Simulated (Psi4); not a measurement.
Run report: C$_{2}$H$_{3}$P, single-point calculation

System: C$_{2}$H$_{3}$P (ethynylphosphane), SMILES C#CP.
Method: HF/cc-pVQZ, RHF (Psi4 1.11).

The geometry comes from this level: GFN2-xTB.

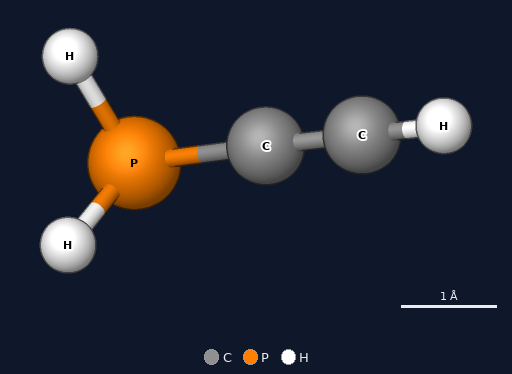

Fig. 1: The structure as given in the input (ball-and-stick view, seen at a tilt). Bond lengths as drawn: C–C 1.20 Å, C–H 1.05 Å, C–P 1.76 Å and H–P 1.40 Å.

Input (c2h3p.inp):
```
memory 1600 MB

molecule m {
  0 1
  C     -1.317670    -0.882830    -0.123830
  C     -0.242190    -0.365280     0.019160
  P      1.392860     0.234230     0.296320
  H     -2.272100    -1.295750    -0.273880
  H      1.462050     0.935690    -0.914690
  H      0.977060     1.373930     0.996910
  symmetry c1
}

set {
  basis cc-pVQZ
  puream true
  scf_type df
}

energy_value = energy("hf")
```

Machine: 1 thread of Intel Xeon (Granite Rapids), 16 GiB of memory available, shared host.

Launched with:
```bash
psi4 c2h3p.inp c2h3p.out -n 1
```

Log:
```
Psi4 1.11 release

   => Loading Basis Set <=

    Name: CC-PVQZ
    Role: ORBITAL
    Keyword: BASIS

         ---------------------------------------------------------
                                   SCF
                              RHF Reference
                        1 Threads,   1525 MiB Core
         ---------------------------------------------------------

  ==> Geometry <==

    Molecular point group: c1
    Full point group: C1

    Geometry (in Angstrom), charge = 0, multiplicity = 1:

       Center              X                  Y                   Z               Mass
    ------------   -----------------  -----------------  -----------------  -----------------
         C           -1.741692112561    -0.767298079907    -0.257094027682    12.000000000000
         C           -0.666212112561    -0.249748079907    -0.114104027682    12.000000000000
         P            0.968837887439     0.349761920093     0.163055972318    30.973761998420
         H           -2.696122112561    -1.180218079907    -0.407144027682     1.007825032230
         H            1.038027887439     1.051221920093    -1.047954027682     1.007825032230
         H            0.553037887439     1.489461920093     0.863645972318     1.007825032230

  Running in c1 symmetry.

  Rotational constants: A =      4.42567  B =      0.17269  C =      0.17215 [cm^-1]
  Rotational constants: A = 132678.18418  B =   5177.05969  C =   5160.93330 [MHz]
  Nuclear repulsion =   81.757481140814235

  Charge       = 0
  Multiplicity = 1
  Electrons    = 30
  Nalpha       = 15
  Nbeta        = 15

  ==> Algorithm <==

  SCF Algorithm Type is DF.
  DIIS enabled.
  MOM disabled.
  Fractional occupation disabled.
  Guess Type is SAD.
  Energy threshold   = 1.00e-06
  Density threshold  = 1.00e-06
  Integral threshold = 1.00e-12

  ==> Primary Basis <==

  Basis Set: CC-PVQZ
    Blend: CC-PVQZ
    Number of shells: 77
    Number of basis functions: 259
    Number of Cartesian functions: 319
    Spherical Harmonics?: true
    Max angular momentum: 4

   => Loading Basis Set <=

    Name: (CC-PVQZ AUX)
    Role: JKFIT
    Keyword: DF_BASIS_SCF

  ==> Integral Setup <==

  DFHelper Memory: AOs need 0.264 GiB; user supplied 1.118 GiB.
  SCF_SUBTYPE=INCORE selected. In-core MEM_DF algorithm will be used.
  Using in-core AOs.

  ==> MemDFJK: Density-Fitted J/K Matrices <==

    J tasked:                   Yes
    K tasked:                   Yes
    wK tasked:                   No
    Memory [MiB]:              1144
    Algorithm:                 Core
    Schwarz Cutoff:           1E-12
    Mask sparsity (%):       4.5855
    Fitting Condition:        1E-10

   => Auxiliary Basis Set <=

  Basis Set: (CC-PVQZ AUX)
    Blend: CC-PVQZ-JKFIT
    Number of shells: 135
    Number of basis functions: 513
    Number of Cartesian functions: 673
    Spherical Harmonics?: true
    Max angular momentum: 5

  Minimum eigenvalue in the overlap matrix is 1.1711636046E-05.
  Reciprocal condition number of the overlap matrix is 1.6755499994E-06.
    Using symmetric orthogonalization.

  ==> Pre-Iterations <==

  SCF Guess: Superposition of Atomic Densities via on-the-fly atomic UHF (no occupation information).

   -------------------------
    Irrep   Nso     Nmo
   -------------------------
     A        259     259
   -------------------------
    Total     259     259
   -------------------------

  ==> Iterations <==

                           Total Energy        Delta E     RMS |[F,P]|

   @DF-RHF iter SAD:  -417.37488100531937   -4.17375e+02   0.00000e+00
   @DF-RHF iter   1:  -418.09933838468271   -7.24457e-01   1.46448e-03 ADIIS/DIIS
   @DF-RHF iter   2:  -418.17737955736783   -7.80412e-02   6.41505e-04 ADIIS/DIIS
   @DF-RHF iter   3:  -418.19366954242435   -1.62900e-02   1.37827e-04 ADIIS/DIIS
   @DF-RHF iter   4:  -418.19549442971305   -1.82489e-03   5.92835e-05 DIIS
   @DF-RHF iter   5:  -418.19570677110829   -2.12341e-04   2.36285e-05 DIIS
   @DF-RHF iter   6:  -418.19573898439342   -3.22133e-05   5.39505e-06 DIIS
   @DF-RHF iter   7:  -418.19574100237458   -2.01798e-06   9.75677e-07 DIIS
   @DF-RHF iter   8:  -418.19574108289191   -8.05173e-08   2.08244e-07 DIIS
  Energy and wave function converged.

  ==> Post-Iterations <==

    Orbital Energies [Eh]
    ---------------------

    Doubly Occupied:

       1A    -79.964222     2A    -11.237617     3A    -11.233457
       4A     -7.506943     5A     -5.400983     6A     -5.400594
       7A     -5.399707     8A     -1.039761     9A     -0.891210
      10A     -0.730272    11A     -0.590019    12A     -0.548516
      13A     -0.456081    14A     -0.403086    15A     -0.364224

    Virtual:

      16A      0.114250    17A      0.120713    18A      0.123362
      19A      0.135974    20A      0.160795    21A      0.173769
      22A      0.225160    23A      0.236003    24A      0.256932
      25A      0.318405    26A      0.322268    27A      0.334017
      28A      0.335057    29A      0.367936    30A      0.389002
      31A      0.413860    32A      0.457180    33A      0.459415
      34A      0.487104    35A      0.490971    36A      0.500471
      37A      0.546753    38A      0.558989    39A      0.593579
      40A      0.639686    41A      0.661512    42A      0.675960
      43A      0.725392    44A      0.745048    45A      0.791872
      46A      0.795209    47A      0.824282    48A      0.825534
      49A      0.850603    50A      0.877013    51A      0.891406
      52A      0.920185    53A      0.969366    54A      1.007478
      55A      1.040638    56A      1.063104    57A      1.068245
      58A      1.100501    59A      1.136378    60A      1.137399
      61A      1.197262    62A      1.200988    63A      1.221587
      64A      1.246029    65A      1.293115    66A      1.299296
      67A      1.310698    68A      1.319936    69A      1.394523
      70A      1.399395    71A      1.440939    72A      1.452938
      73A      1.517303    74A      1.524230    75A      1.619063
      76A      1.657383    77A      1.664607    78A      1.734712
      79A      1.748156    80A      1.749910    81A      1.754153
      82A      1.848272    83A      1.850772    84A      1.907581
      85A      1.922365    86A      1.958443    87A      1.973567
      88A      1.998713    89A      2.044503    90A      2.071458
      91A      2.091228    92A      2.108968    93A      2.146586
      94A      2.164755    95A      2.190954    96A      2.200278
      97A      2.217822    98A      2.232313    99A      2.242969
     100A      2.283547   101A      2.300568   102A      2.341622
     103A      2.416244   104A      2.426947   105A      2.435313
     106A      2.485201   107A      2.509259   108A      2.537283
     109A      2.571311   110A      2.600872   111A      2.603361
     112A      2.635678   113A      2.651572   114A      2.716103
     115A      2.759754   116A      2.792996   117A      2.820472
     118A      2.849065   119A      2.857141   120A      2.897650
     121A      2.902118   122A      2.917818   123A      2.959386
     124A      2.996329   125A      3.065057   126A      3.104931
     127A      3.117534   128A      3.156968   129A      3.160889
     130A      3.198686   131A      3.247188   132A      3.253219
     133A      3.284129   134A      3.319934   135A      3.331795
     136A      3.577672   137A      3.595991   138A      3.632204
     139A      3.716442   140A      3.730560   141A      3.760619
     142A      3.842780   143A      3.843735   144A      3.883582
     145A      3.919510   146A      3.919945   147A      4.010399
     148A      4.022159   149A      4.080963   150A      4.146359
     151A      4.171551   152A      4.239930   153A      4.253566
     154A      4.525210   155A      4.536671   156A      4.618759
     157A      4.859442   158A      4.861570   159A      4.867546
     160A      4.973809   161A      4.978068   162A      5.351965
     163A      5.356306   164A      5.533983   165A      5.536290
     166A      5.595051   167A      5.625118   168A      5.627727
     169A      5.809171   170A      5.815150   171A      5.904534
     172A      5.914526   173A      5.944788   174A      5.954607
     175A      6.037795   176A      6.042846   177A      6.106440
     178A      6.114259   179A      6.127652   180A      6.159693
     181A      6.197026   182A      6.209358   183A      6.225280
     184A      6.232811   185A      6.238316   186A      6.245229
     187A      6.257993   188A      6.339850   189A      6.386346
     190A      6.388508   191A      6.411111   192A      6.431942
     193A      6.447689   194A      6.452187   195A      6.462026
     196A      6.514821   197A      6.560671   198A      6.648721
     199A      6.674160   200A      6.691488   201A      6.752422
     202A      6.778729   203A      6.809131   204A      6.847922
     205A      6.893034   206A      6.979668   207A      6.984014
     208A      7.128998   209A      7.227291   210A      7.276937
     211A      7.337693   212A      7.402208   213A      7.584659
     214A      7.588512   215A      7.606505   216A      7.619524
     217A      7.708172   218A      7.948298   219A      7.962510
     220A      8.024623   221A      8.045809   222A      8.159735
     223A      8.165965   224A      8.215371   225A      8.249074
     226A      8.292277   227A      8.298872   228A      8.320388
     229A      8.362666   230A      8.438588   231A      8.481717
     232A      8.486873   233A      8.539403   234A      8.588389
     235A      8.716628   236A      8.913088   237A      8.936462
     238A      8.952379   239A      8.974452   240A      9.083146
     241A      9.091062   242A      9.133247   243A      9.158654
     244A      9.222568   245A      9.425671   246A      9.441240
     247A      9.729098   248A      9.888429   249A     10.249924
     250A     10.267431   251A     10.837859   252A     10.976684
     253A     11.513380   254A     11.821808   255A     11.829808
     256A     13.736943   257A     16.326687   258A     23.704471
     259A     26.703072

    Final Occupation by Irrep:
              A
    DOCC [    15 ]
    NA   [    15 ]
    NB   [    15 ]

  @DF-RHF Final Energy:  -418.19574108289191

   => Energetics <=

    Nuclear Repulsion Energy =             81.7574811408142352
    One-Electron Energy =                -737.5730572215612710
    Two-Electron Energy =                 237.6198349978551789
    Total Energy =                       -418.1957410828919137

Computation Completed

Properties will be evaluated at   0.000000,   0.000000,   0.000000 [a0]

Properties computed using the SCF density matrix

 Multipole Moments:

 ------------------------------------------------------------------------------------
     Multipole            Electronic (a.u.)      Nuclear  (a.u.)        Total (a.u.)
 ------------------------------------------------------------------------------------

 L = 1.  Multiply by 2.5417464519 to convert [e a0] to [Debye]
 Dipole X            :          1.7465404           -1.9273570           -0.1808165
 Dipole Y            :         -0.7630530            0.9535891            0.1905360
 Dipole Z            :          0.6148541           -0.7044915           -0.0896373
 Magnitude           :                                                    0.2775490

 ------------------------------------------------------------------------------------

	total time  =          3 seconds =       0.05 minutes

    Psi4 run time: 0:00:02.88
```

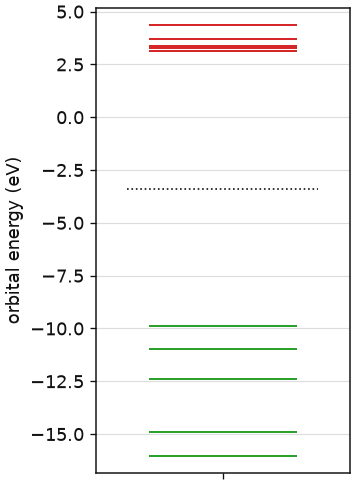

Fig. 2: Orbital energies near the frontier; the dotted line parts filled from empty levels, and levels within 0.02 eV of each other stand side by side. Highest filled −9.91 eV, lowest empty 3.11 eV, 13.02 eV apart.

Key numbers:

- outcome: converged
- total energy: −418.195741 hartree
- basis functions: 259
- HOMO: −9.91 eV
- LUMO: 3.11 eV
- dipole moment: 0.71 D
- wall time: 3.9 s
- peak memory: 0.6 GiB
